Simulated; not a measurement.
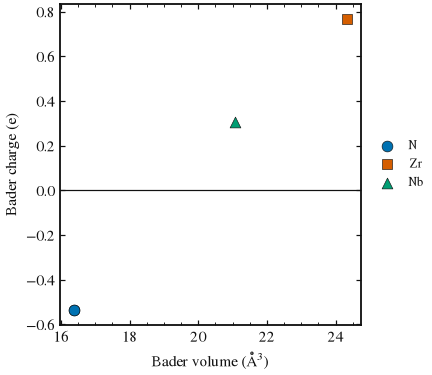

Bader charges of the atoms (positive: electrons lost), against the volumes of their basins.

System: ZrNbN₂, space group P4/mmm, 4 atoms in the cell.

```cif
data_structure
_symmetry_space_group_name_H-M 'P4/mmm'
_symmetry_Int_Tables_number 123
_cell_length_a 3.8949
_cell_length_b 3.8949
_cell_length_c 5.2959
_cell_angle_alpha 90.000
_cell_angle_beta 90.000
_cell_angle_gamma 90.000
_cell_volume 80.34
loop_
_atom_site_label
_atom_site_type_symbol
_atom_site_symmetry_multiplicity
_atom_site_Wyckoff_symbol
_atom_site_fract_x
_atom_site_fract_y
_atom_site_fract_z
_atom_site_occupancy
Zr1 Zr 1 c 0.50000 0.50000 0.00000 1
Nb1 Nb 1 a 0.00000 0.00000 0.00000 1
N1 N 2 g 0.00000 0.00000 0.38806 1
```

DFT PBE, scalar-relativistic, plane waves, PAW, no spin polarisation, 12×12×10 k mesh.

Q: Which way does charge flow, and how much?

A: The Bader charges are Zr +0.77 e, Nb +0.31 e and N −0.54 e. Summed over the cell, Zr gives up most (0.8 e) and N takes most (1.1 e).

Q: Which atoms take the most room?

A: Zr has the largest basins, 24.3 Å³ on average, and N the smallest, 16.4 Å³.

The structure is an invented one, so it need not be a known or stable phase.

Run time: the PBE single point behind this (4 atoms in its input) took 69 s of wall time on one thread of Intel Xeon Platinum 8375C (Ice Lake), with a peak memory of 0.66 GiB. The command was `dft run input.yaml --threads 1 --pin off --max-ram 2560MiB --backend cpu --events-out ev --progress --plain --runs-dir out`. The host was shared with other jobs. The program was a development build.
